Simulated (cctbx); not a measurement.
# What bonding does to the structure factors of AgI

AgI (space group Fm3̄m, No. 225); a = 6.182 Å. Static structure factors of the conventional cell, from a PBE density from GPAW (a 450 eV cutoff and 5 × 5 × 5 k-points), are set against those of free spherical atoms at the same places. The geometry is the one relaxed with PBE. The right panel gives the relative changes of the structure factors for X-rays and for electrons, without the weakest reflections.

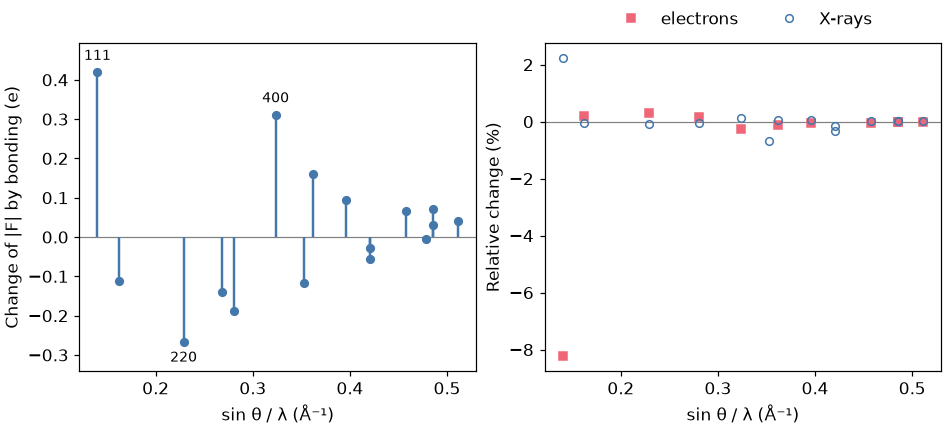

Among the reflections shown the largest change is on 111: |F| goes from 18.88 to 19.30 e, a change of +2.2 %. Electrons feel the nuclei and the electrons together, and at low angles the two nearly cancel, so the same change of density weighs more: for electrons the structure factor of 111 changes by −8.2 %, for X-rays by 2.2 %.

```
reflection  d (Å)  free atoms (e)  crystal (e)  change (e)
       111  3.569           18.88        19.30       0.419
       200  3.091          341.27       341.16      −0.111
       220  2.186          307.80       307.53      −0.267
       311  1.864           16.96        16.83      −0.139
       222  1.785          284.57       284.39      −0.188
       400  1.546          266.81       267.12       0.311
       331  1.418           17.46        17.34      −0.118
       420  1.382          252.46       252.62       0.160
```

Whether AgI takes this structure at room conditions isn't tested here.

Values given without a source come from calculations.

Measured cost of this study's runs, whether or not they are used above (AgI), on shared hosts:

| program | run | level | atoms | k-mesh | cutoff | hardware | wall time |
| --- | --- | --- | --- | --- | --- | --- | --- |
| GPAW | SCF and density | PBE | 2 | 5×5×5 | 450 eV | 4 MPI ranks of Arm Neoverse V2 | 4 s |
| cctbx | structure factors | – | – | – | – | 1 thread of Arm Neoverse V2 | 0.69 s |

Each time is that of one step. Some steps read the files of earlier runs, which need not all be listed here.
